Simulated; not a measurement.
**Spin valve Rh(100) / 4 Fe(100) / 4 Rh(100) / 4 Fe(100) / Rh(100) and its spacer series**

Aim: conductance with parallel and antiparallel films against the spacer's thickness, first Rh(100) / 4 Fe(100) / 4 Rh(100) / 4 Fe(100) / Rh(100).

Method: plane-wave DFT, PBE, PAW files, collinear spin; ballistic transport by layer matching (Landauer), zero bias; PAW set soft_1.

In doubt: warnings of the run leave room for a lower electronic state, so energies may not be the lowest and differences between runs may mislead.

## (1) The starting structure

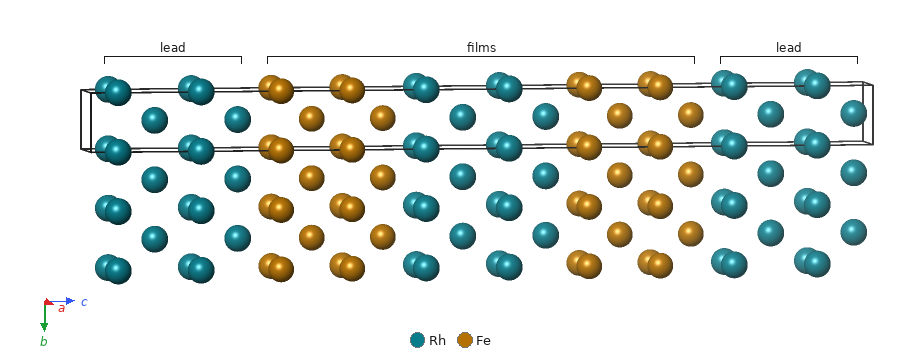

Start, viewed from the side, with the c axis across the page; rhodium blue, iron orange. 1×3×1 cells are drawn. Some periodic images of atoms are drawn too.

The cell holds 20 atoms: 12 Rh and 8 Fe. Its edges and angles: a = 2.689 Å, b = 2.689 Å, c = 35.846 Å, α = 90.0°, β = 90.0°, γ = 90.0°. It derives from Rh and Fe. Regions: lead, 8 atoms (8 Rh); films, 12 atoms (8 Fe and 4 Rh). The structure is stacked along c, and the current runs across the ab planes.

## (2) Parallel, 4-layer spacer

Two magnetic films with parallel starting moments sit in the lead. A narrow smearing and a dense mesh are used since the coupling energy is a small difference of large numbers. Energies from -0.27 to 0.27 eV in steps of 0.036 eV cover the slope of the Fermi function at 300 K, so the program can form a conductance.

File input.yaml:

```yaml
crystal:
  lattice:
    - [2.6891977995, 0.0, 0.0]
    - [0.0, 2.6891977995, 0.0]
    - [0.0, 0.0, 35.8463775762]
  atoms:
    - { symbol: Rh, position: [0.0, 0.0, 0.0265236006] }
    - { symbol: Rh, position: [0.5, 0.5, 0.0795708017] }
    - { symbol: Rh, position: [0.0, 0.0, 0.1326180028] }
    - { symbol: Rh, position: [0.5, 0.5, 0.1856652039] }
    - { symbol: Fe, position: [0.0, 0.0, 0.2349034036], spin: 3.0 }
    - { symbol: Fe, position: [0.5, 0.5, 0.2803326019], spin: 3.0 }
    - { symbol: Fe, position: [0.0, 0.0, 0.3257618003], spin: 3.0 }
    - { symbol: Fe, position: [0.5, 0.5, 0.3711909986], spin: 3.0 }
    - { symbol: Rh, position: [0.0, 0.0, 0.4204291983] }
    - { symbol: Rh, position: [0.5, 0.5, 0.4734763994] }
    - { symbol: Rh, position: [0.0, 0.0, 0.5265236006] }
    - { symbol: Rh, position: [0.5, 0.5, 0.5795708017] }
    - { symbol: Fe, position: [0.0, 0.0, 0.6288090014], spin: 3.0 }
    - { symbol: Fe, position: [0.5, 0.5, 0.6742381997], spin: 3.0 }
    - { symbol: Fe, position: [0.0, 0.0, 0.7196673981], spin: 3.0 }
    - { symbol: Fe, position: [0.5, 0.5, 0.7650965964], spin: 3.0 }
    - { symbol: Rh, position: [0.0, 0.0, 0.8143347961] }
    - { symbol: Rh, position: [0.5, 0.5, 0.8673819972] }
    - { symbol: Rh, position: [0.0, 0.0, 0.9204291983] }
    - { symbol: Rh, position: [0.5, 0.5, 0.9734763994] }
magnetization:
  spin_polarized: true
kpoints:
  mp_grid: { grid: [15, 15, 1] }
hamiltonian:
  xc: pbe
  pseudopotentials: { kind: paw, paw: { folder: soft_1 } }
scf:
  occupations: { method: fermi_dirac, width: 0.05 }
output:
  transmission:
    leads: [[0, 1]]
    kmesh: [24, 24]
    e_range: [-0.27, 0.27]
    de: 0.036
  write_potential: true
  write_density: true
  volumetric_format: npy
```

Launch:

```
$ dft run input.yaml --threads 8 --pin off --max-ram 15360MiB --backend cpu --events-out ev --progress --plain --runs-dir out
```

Numbers of over 12 decimals in the logs are rounded to 6 here.

Output:

```text
Engine: dft, x86_64-unknown-linux-gnu
Pseudopotentials: kind: paw
Pseudopotential: Rh, paw, valence charge 17, recommended cutoff 420 eV (normal), soft_1/Rh.paw
Pseudopotential: Fe, paw, valence charge 16, recommended cutoff 420 eV (normal), soft_1/Fe.paw
Functional definition: PBE
  parameter kappa = 0.804
  parameter beta = 0.066725
  exchange = pbe_x(kappa = kappa, mu = beta*pi^2/3)
  correlation = pbe_c(beta = beta)
Crystal: 20 atoms, lattice volume = 259.233 Å³
Basis set: ecut = 420 eV, 5107 PW (Γ)
Bands: 214, of which v1, the nominal top of the filled ones, is band 166 counted from 1 (165 counted from 0)
Symmetry: 16 space group operations
Space group: P4/nmm (ITA 129), of the structure as read, at distance tolerance 6.4e-5 Å
Magnetic group: BNS 129.411 (UNI 1071), of the structure as read, at distance tolerance 6.4e-5 Å
k-points: 36 of 225
Non-local potential: Rh, projectors of the file, l = 0: 3, l = 1: 2, l = 2: 2, l = 3: 1
Non-local potential: Fe, projectors of the file, l = 0: 3, l = 1: 2, l = 2: 3, l = 3: 1
PAW form: soft (Blöchl's): semilocal exchange-correlation on the pseudo side does not see the compensation charge
PAW one-centre angular grid: Rh, 590 points (default); XC on 64 Gauss nodes
PAW one-centre angular grid: Fe, 590 points (default); XC on 64 Gauss nodes
Initial density: superposition of atomic densities (chi_scale 0.1, normalization cell)
Starting moments: Σ|m| = 24 μB on 8 of 20 sites
Initial wavefunctions: pseudopotential atomic-orbital guess
Functional: x = pbe(κ = 0.804, μ = 0.219515), c = pbe(β = 0.066725)
SCF iter   1: F=—  HF=-112682.286809 eV  |F-HF|=—  |Δ(HF+E_count)|=         —  Δρ=7.23e-2 (↑6.99e-2 ↓7.23e-2)  dr2=3.56e2  dr2_m=2.47e0  M=17.942 μB ∫|m|=18.746 μB  β_m=0.30  ethr=3.10e-3  ⟨swp⟩=4.2  Hψ=45726  notcnv=0  defer=447
Mixer restart at iter 1: flushing history
preconditioner: auto → Kerker (q_TF=auto, 2.843 Å⁻¹)  [metal: Δε(μ)=0.004 eV  Ē_g=7.235 eV  σ=0.050 eV  W_gap=0.02  n_scr=108 (ndim 8)  ℏωp=30.2 eV  f_vac=0.000  D(μ)=25.72/eV (n_scr^D=336)]
spin=Collinear: Kerker preconditioning applied to the charge; magnetization (m = ρ↑ − ρ↓) channel mixes plain (no charge-response kernel on spin).
SCF iter   2: F=—  HF=-112678.516729 eV  |F-HF|=—  |Δ(HF+E_count)|=    3.77e0  Δρ=4.19e-2 (↑3.63e-2 ↓4.19e-2)  dr2=1.58e2  dr2_m=5.85e-1  M=18.772 μB ∫|m|=19.780 μB  β_m=0.47  ethr=3.10e-3  ⟨swp⟩=2.0  Hψ=24140  notcnv=0  defer=1570
SCF iter   3: F=—  HF=-112679.239731 eV  |F-HF|=—  |Δ(HF+E_count)|=   7.23e-1  Δρ=2.10e-2 (↑2.10e-2 ↓1.57e-2)  dr2=4.89e1  dr2_m=1.91e-1  M=20.170 μB ∫|m|=21.529 μB  β_m=0.51  ethr=3.10e-3  ⟨swp⟩=2.0  Hψ=25160  notcnv=0  defer=1592
SCF iter   4: F=—  HF=-112678.999658 eV  |F-HF|=—  |Δ(HF+E_count)|=   2.40e-1  Δρ=1.04e-2 (↑8.89e-3 ↓1.04e-2)  dr2=1.15e1  dr2_m=3.18e-2  M=19.717 μB ∫|m|=21.377 μB  β_m=0.60  ethr=3.10e-3  ⟨swp⟩=1.9  Hψ=18710  notcnv=0  defer=1624
SCF iter   5: F=—  HF=-112678.604788 eV  |F-HF|=—  |Δ(HF+E_count)|=   3.95e-1  Δρ=1.03e-2 (↑1.03e-2 ↓8.83e-3)  dr2=7.82e0  dr2_m=3.55e-2  M=20.232 μB ∫|m|=22.036 μB  β_m=0.51  ethr=3.10e-3  ⟨swp⟩=2.0  Hψ=16595  notcnv=0  defer=1696
SCF iter   6: F=—  HF=-112678.565120 eV  |F-HF|=—  |Δ(HF+E_count)|=   3.97e-2  Δρ=5.36e-3 (↑4.60e-3 ↓5.36e-3)  dr2=3.94e0  dr2_m=2.13e-2  M=20.249 μB ∫|m|=22.112 μB  β_m=0.50  ethr=2.36e-3  ⟨swp⟩=1.1  Hψ=17795  notcnv=0  defer=1689
SCF iter   7: F=—  HF=-112678.638597 eV  |F-HF|=—  |Δ(HF+E_count)|=   7.35e-2  Δρ=4.76e-3 (↑2.08e-3 ↓4.76e-3)  dr2=2.80e-1  dr2_m=9.85e-3  M=20.334 μB ∫|m|=22.228 μB  β_m=0.70  ethr=1.19e-3  ⟨swp⟩=1.9  Hψ=16272  notcnv=0  defer=1775
SCF iter   8: F=—  HF=-112678.721878 eV  |F-HF|=—  |Δ(HF+E_count)|=   8.33e-2  Δρ=5.38e-3 (↑5.38e-3 ↓3.98e-3)  dr2=9.43e-1  dr2_m=9.42e-3  M=20.420 μB ∫|m|=22.299 μB  β_m=0.70  ethr=8.44e-5  ⟨swp⟩=2.1  Hψ=21429  notcnv=0  defer=1778
SCF iter   9: F=—  HF=-112678.692377 eV  |F-HF|=—  |Δ(HF+E_count)|=   2.95e-2  Δρ=2.43e-3 (↑2.43e-3 ↓1.15e-3)  dr2=2.08e-1  dr2_m=3.46e-3  M=20.395 μB ∫|m|=22.308 μB  β_m=0.57  ethr=8.44e-5  ⟨swp⟩=2.0  Hψ=18842  notcnv=0  defer=1775
[...]
SCF iter  15: F=—  HF=-112678.689587 eV  |F-HF|=—  |Δ(HF+E_count)|=   5.76e-6  Δρ=6.94e-5 (↑4.98e-5 ↓6.94e-5)  dr2=1.29e-4  dr2_m=3.72e-6  M=20.423 μB ∫|m|=22.376 μB  β_m=0.54  ethr=1.01e-7  ⟨swp⟩=1.0  Hψ=15408  notcnv=0  defer=1774
SCF iter  16: F=—  HF=-112678.689596 eV  |F-HF|=—  |Δ(HF+E_count)|=   9.16e-6  Δρ=6.28e-5 (↑6.28e-5 ↓5.71e-5)  dr2=6.72e-5  dr2_m=4.19e-6  M=20.426 μB ∫|m|=22.378 μB  β_m=0.64  ethr=3.89e-8  ⟨swp⟩=1.0  Hψ=15408  notcnv=0  defer=1774
SCF iter  17: F=—  HF=-112678.689598 eV  |F-HF|=—  |Δ(HF+E_count)|=   2.01e-6  Δρ=4.22e-5 (↑4.22e-5 ↓3.71e-5)  dr2=1.22e-4  dr2_m=3.40e-7  M=20.425 μB ∫|m|=22.380 μB  β_m=0.52  ethr=2.02e-8  ⟨swp⟩=1.0  Hψ=15408  notcnv=0  defer=1774
SCF iter  18: F=—  HF=-112678.689597 eV  |F-HF|=—  |Δ(HF+E_count)|=   1.52e-6  Δρ=1.94e-5 (↑1.15e-5 ↓1.94e-5)  dr2=1.67e-5  dr2_m=1.89e-7  M=20.425 μB ∫|m|=22.381 μB  β_m=0.56  ethr=2.02e-8  ⟨swp⟩=1.0  Hψ=15408  notcnv=0  defer=1774
SCF iter  19: F=—  HF=-112678.689597 eV  |F-HF|=—  |Δ(HF+E_count)|=   4.90e-7  Δρ=9.82e-6 (↑9.82e-6 ↓7.66e-6)  dr2=2.65e-6  dr2_m=9.89e-8  M=20.425 μB ∫|m|=22.380 μB  β_m=0.61  ethr=5.02e-9  ⟨swp⟩=1.0  Hψ=15408  notcnv=0  defer=1774
SCF iter  20: F=—  HF=-112678.689597 eV  |F-HF|=—  |Δ(HF+E_count)|=   3.03e-8  Δρ=7.04e-6 (↑7.04e-6 ↓6.91e-6)  dr2=8.24e-7  dr2_m=5.20e-8  M=20.425 μB ∫|m|=22.381 μB  β_m=0.61  ethr=7.99e-10  ⟨swp⟩=1.0  Hψ=15408  notcnv=0  defer=1774
SCF iter  21: F=—  HF=-112678.689597 eV  |F-HF|=—  |Δ(HF+E_count)|=   1.29e-8  Δρ=6.07e-6 (↑5.87e-6 ↓6.07e-6)  dr2=9.27e-7  dr2_m=1.87e-8  M=20.425 μB ∫|m|=22.381 μB  β_m=0.52  ethr=2.48e-10  ⟨swp⟩=1.0  Hψ=15408  notcnv=0  defer=1774
SCF iter  22: F=—  HF=-112678.689597 eV  |F-HF|=—  |Δ(HF+E_count)|=   1.33e-8  Δρ=2.24e-6 (↑2.24e-6 ↓2.02e-6)  dr2=1.48e-7  dr2_m=7.19e-9  M=20.425 μB ∫|m|=22.381 μB  β_m=0.54  ethr=2.48e-10  ⟨swp⟩=1.8  Hψ=16262  notcnv=0  defer=1774
SCF iter  23: F=—  HF=-112678.689597 eV  |F-HF|=—  |Δ(HF+E_count)|=   7.39e-9  Δρ=1.24e-6 (↑9.35e-7 ↓1.24e-6)  dr2=2.04e-8  dr2_m=8.57e-10  M=20.425 μB ∫|m|=22.382 μB  β_m=0.70  ethr=4.45e-11  ⟨swp⟩=1.0  Hψ=15408  notcnv=0  defer=1774
SCF iter  24: F=-112678.689597 eV  HF=-112678.689597 eV  |F-HF|=9.93e-8  |Δ(HF+E_count)|=   5.24e-9  Δρ=1.91e-6 (↑1.52e-6 ↓1.91e-6)  dr2=9.99e-8  dr2_m=7.17e-10  M=20.425 μB ∫|m|=22.382 μB  ethr=6.14e-12  ⟨swp⟩=7.8  Hψ=61711  notcnv=0
SCF 1 converged in 24 iterations: F = -112678.689597 eV  dr2 = 9.99e-8
  greatest PAW one-centre occupation: 1.001 electrons in one spin orbital (limit 2), on the Fe atom at site 12 (counted from 0), in its partial waves of l = 1
WARN: an SCF from antiferromagnetic starting moments (0.00, 0.00, 0.00, 0.00, -3.00, -3.00, -3.00, -3.00, 0.00, 0.00, 0.00, 0.00, 3.00, 3.00, 3.00, 3.00, 0.00, 0.00, 0.00, 0.00 Bohr magnetons, atom by atom) was not made, by what the run has read of turns of its moments that order reads lower: the deck asks for what bars it, or types moments that do (magnetization.spin_polarized, in the input reference, names some of  [...]
transmission: 1135 of 11284 steps passed
transmission: 2267 of 11284 steps passed
[...]
transmission: 11284 of 11284 steps passed
SCF converged after 24 iterations
Magnetization: 20.4250 μB (176.2125 up, 155.7875 down)
Absolute magnetization: 22.3850 μB (∫|ρ↑−ρ↓|, with the PAW one-centre terms)
Spin contamination: 1.4471 ħ² per cell (⟨S²⟩ above its minimum at these occupations)
Per-site moments (μB) at R_I (Å): [(0.00797616, 1.109294), (-0.015478, 1.109294), (-0.102312, 1.109294), (0.178991, 1.070209), (2.558539, 1.032719), (2.523246, 1.032719), (2.526017, 1.032719), (2.566917, 1.032719), (0.202230, 1.070209), (-0.119159, 1.109294), (-0.119159, 1.109294), (0.202230, 1.070209), (2.566917, 1.032719), (2.526017, 1.032719), (2.523246, 1.032719), (2.558539, 1.032719), (0.178991, 1.070209), (-0.102312, 1.109294), (-0.015478, 1.109294), (0.00797616, 1.109294)]
Free energy (F): -112678.689597 eV
Harris-Foulkes:  -112678.689597 eV  (|F-HF|=9.93e-8)
Internal energy: -112678.486547 eV  (E = F + TS)
E sigma→0 (E₀):  -112678.588072 eV
Entropy (-TS):   -0.203050 eV (-10.152 meV/atom)
Fermi energy:    20.740542 eV
--- Per-component energies (eV) ---
  E_band       = -2778.558259
  E_kinetic    = 9088.947195
  E_local      = -36230.031395  (includes V_loc(G=0)·N_el)
  E_nonlocal   = 5900.391800
  E_hartree    = 14356.329273
  E_xc         = -3307.093580
  E_vxc        = -4176.381410  (∫ρ·V_xc dr)
  E_paw        = -54298.821517  (= ΣΔE_a)
  E_vpaw       = -6074.127186  (= ΣTr[D̂ρ^β])
  E_aug_tail   = -0.007418  (compensation charges beyond the density's cutoff)
  E_ewald      = -48188.200905
  E_smearing   = -0.203050  (= −TS)
  E_closure    = 0.000000  (closes the sum)
  Σ components = -112678.689597   (vs F -112678.689597, Δ=0.00e0)
--- Band table (eV; the first three rows and the last of 72) ---
  k-point 0 ↑: bands = [... 162 lower, 19.7340, 19.7366, 19.8037, 19.8314, 19.9627, 19.9744, 20.0799, 20.0966, ... 44 higher]
  k-point 1 ↑: bands = [... 162 lower, 19.7550, 19.7612, 19.7658, 19.8614, 19.9197, 19.9437, 19.9933, 20.0665, ... 44 higher]
  k-point 2 ↑: bands = [... 162 lower, 19.6253, 19.6322, 19.6977, 19.7352, 19.8156, 19.8226, 19.9342, 19.9372, ... 44 higher]
  k-point 35 ↓: bands = [... 162 lower, 22.4332, 22.4388, 22.4459, 22.4539, 22.6324, 22.6588, 22.6929, 22.7605, ... 44 higher]
--- Transmission ---
  basis      : 69 plane waves across, 62 finite elements along
  points     : 91, standing for a mesh of 24 x 24
  filling    : by the input's occupations and mesh, since the crystals that have channels conduct as metals do. If one of these is a semiconductor, that mesh has misplaced its level
  energies   : 16 from -0.270000 to 0.270000 eV about the Fermi level, 0.036000 eV apart; the leads are filled to 0.000000 eV, and channels, transmission and decay are at 0.018000 eV
  crystal 0  : Rh1, at the sites [0, 1], period 1.9016 Å, over 15.21 Å; its Hamiltonian steps by up to 10.4 meV
    offset         : up to 0.0000 Å between an atom of the period and one for which it stands
    filled         : 8.4 meV over the level at which it is neutral
    channels       : 2.152778e0 up, 2.166667e0 down
    conductance    : 2.3225e15 S/m² at 300 K; may be off by some 0.0 % by where its bands' edges are placed, 6.3 % from the k-mesh, 0.1 % from the distance to neutral
    slowest decay  : 0.0140 /Å at (0.4167, 0.2917)
  junction   : crystal 0 to crystal 0, 0.70 to 34.64 Å
    transmission   : 7.014609e-1 up, 3.029066e-1 down
    conductance    : 5.6848e14 S/m² at 300 K (5.3666e14 on every other point, 5.7160e14 on every other energy)
    error estimate : 0.6 % from the energy spacing and 0.5 % from band edges of the leads and from resonances (wavevectors taken as independent; lower de), 7.9 % from the k-mesh, 3106.3 % from the steps of its leads' Hamiltonians or their offsets (lay more layers), 0.7 % from the distance to neutral
    resistance     : 1.2536e-3 Ω µm² beyond half of each lead's own
```

Run time: 4.5 min. Hardware: 8 threads of Intel Xeon at 2.70GHz, shared host; peak memory 4 GiB; 27 min of CPU time.

In the SCF lines HF is the Harris–Foulkes energy and dr2 the Hartree energy of the density residual, in eV; the loop may stop once dr2 is under the threshold and the program's other checks hold. Hψ counts applications of the Hamiltonian.

Numbers from this step:

```
free energy                                                                : -112678.6896 eV
energy at zero smearing                                                    : -112678.5881 eV
Fermi energy                                                               : 20.74 eV
magnetization                                                              : 20.42 μB
absolute magnetization                                                     : 22.38 μB
cell area                                                                  : 7.232 Å²
step of the lead's potential                                               : 10.4 meV
ballistic conductance of the lead                                          : 2.32e15 S/m²
estimated errors of the lead's conductance                                 : 0, 6.3, 0.1 % (band edges, k-mesh, distance from neutral)
lead conductance per cell                                                  : 2.168 G₀
conductance of the junction                                                : 5.68e14 S/m²
junction conductance per cell                                              : 0.5306 G₀
estimated errors of the junction's conductance                             : 0.6, 0.5, 7.9, 3106, 0.7 % (energy step, band edges, k-mesh, leads' steps, distance from neutral)
area resistance that the stack adds (contact term taken off, spin by spin) : 1.254 fΩ m²
```

Per spin. The transmission, zone mean by energy, zero at the Fermi level:

| energy (eV) | T up | T down |
| --- | --- | --- |
| -0.270 | 0.747 | 0.289 |
| -0.234 | 0.735 | 0.290 |
| -0.198 | 0.730 | 0.330 |
| -0.162 | 0.670 | 0.306 |
| -0.126 | 0.751 | 0.282 |
| -0.090 | 0.754 | 0.284 |
| -0.054 | 0.776 | 0.332 |
| -0.018 | 0.778 | 0.370 |
| 0.018 | 0.701 | 0.303 |
| 0.054 | 0.682 | 0.366 |
| 0.090 | 0.698 | 0.338 |
| 0.126 | 0.709 | 0.323 |
| 0.162 | 0.722 | 0.332 |
| 0.198 | 0.734 | 0.422 |
| 0.234 | 0.711 | 0.387 |
| 0.270 | 0.687 | 0.389 |

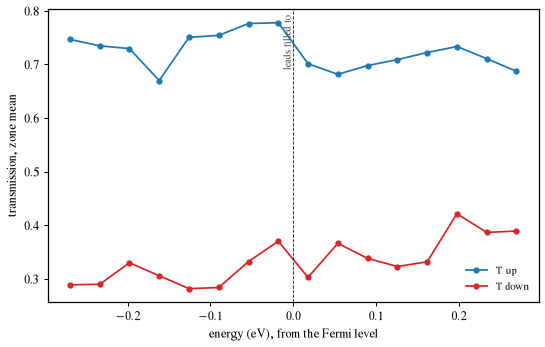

Transmission, zone mean against energy.

Per spin. The open channels, zone mean by energy, zero at the Fermi level:

| energy (eV) | lead up | lead down |
| --- | --- | --- |
| -0.270 | 2.10 | 2.10 |
| -0.234 | 2.15 | 2.12 |
| -0.198 | 2.17 | 2.17 |
| -0.162 | 2.15 | 2.13 |
| -0.126 | 2.19 | 2.16 |
| -0.090 | 2.17 | 2.17 |
| -0.054 | 2.18 | 2.17 |
| -0.018 | 2.12 | 2.15 |
| 0.018 | 2.15 | 2.17 |
| 0.054 | 2.17 | 2.18 |
| 0.090 | 2.26 | 2.22 |
| 0.126 | 2.33 | 2.33 |
| 0.162 | 2.38 | 2.38 |
| 0.198 | 2.38 | 2.42 |
| 0.234 | 2.39 | 2.36 |
| 0.270 | 2.33 | 2.33 |

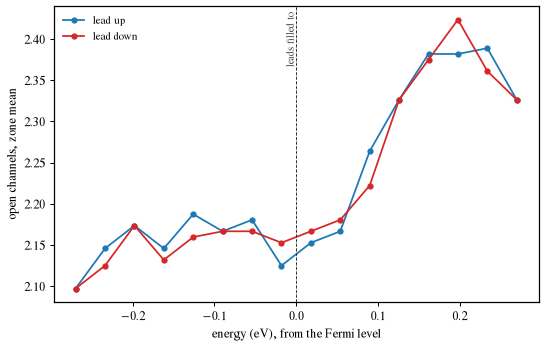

Open channels, zone mean against energy.

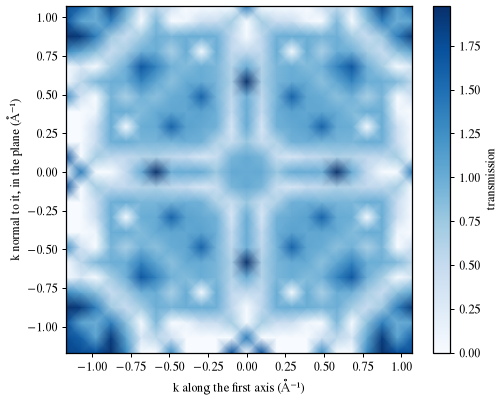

Transmission over k1 and k2. At -0.0180 eV from the Fermi level (the log's summary may quote the solved energy on the other side of it), spin up.

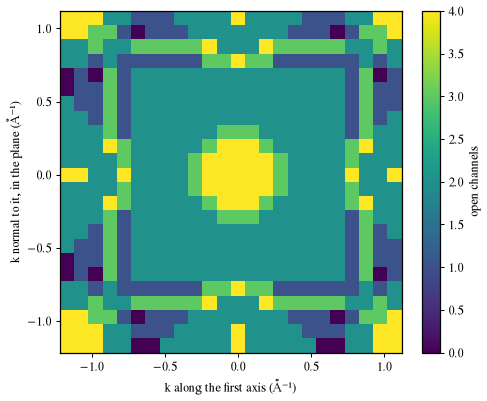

Open channels over k1 and k2. At -0.0180 eV from the Fermi level (the log's summary may quote the solved energy on the other side of it), spin up.

The lead's potential steps by 10 meV from period to period, small in itself. The program estimates the junction's conductance to 7.9 % from the k-mesh, 0.7 % from the leads' distance from neutral and 3106 % from their steps; more lead layers would test the latter.

By hand: 1/G − 1/G_lead = 1/0.5685 − 1/2.322 = 1.33 fΩ m² with G in 10¹⁵ S/m²; the program, which takes the two spins apart, gives 1.25.

[end of part 1 of 3]

[Logs are printed without paths, hosts, clocks, repeated set-up lines and the standing remarks that a program may print on its own settings, such as how far it seeks lower states.]

[Hosts, paths, dates, database ids (printed as entryN), source tags and the programs' standing remarks are cut or masked in the printed files.]
